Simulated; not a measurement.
# Structure of SiC

SiC (space group Pmma, No. 51), a = 2.602 Å, b = 3.318 Å and c = 4.929 Å. This is the relaxed structure, by r²SCAN.

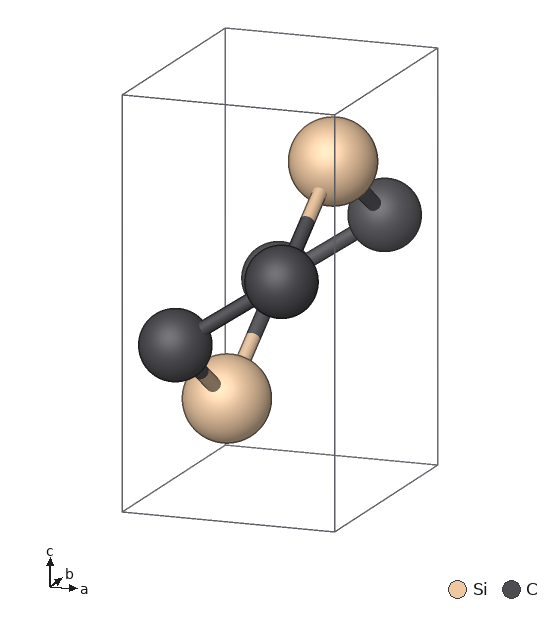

The picture shows more atoms than one cell owns: a corner is shared by eight cells, an edge by four and a face by two. That gives:

```
element      place  drawn  share of each  atoms
     Si     inside      2              1      2
      C  on a face      4            1/2      2
```

So the cell holds 2 Si and 2 C, which is two formula units of SiC.

Its volume is 42.57 Å³ and the atoms in it weigh 80.19 u, so the density is 80.19 × 1.6605 / 42.57 = 3.13 g/cm³.

This arrangement was built for the calculation; it isn't taken from a measured crystal.

Run time: 5.2 min on 4 threads of Intel Xeon at 2.50GHz (Skylake/Cascade Lake), shared host (cell relaxation, r2SCAN, SiC, 4 atoms, k-mesh 16×14×10, cutoff 500 eV).
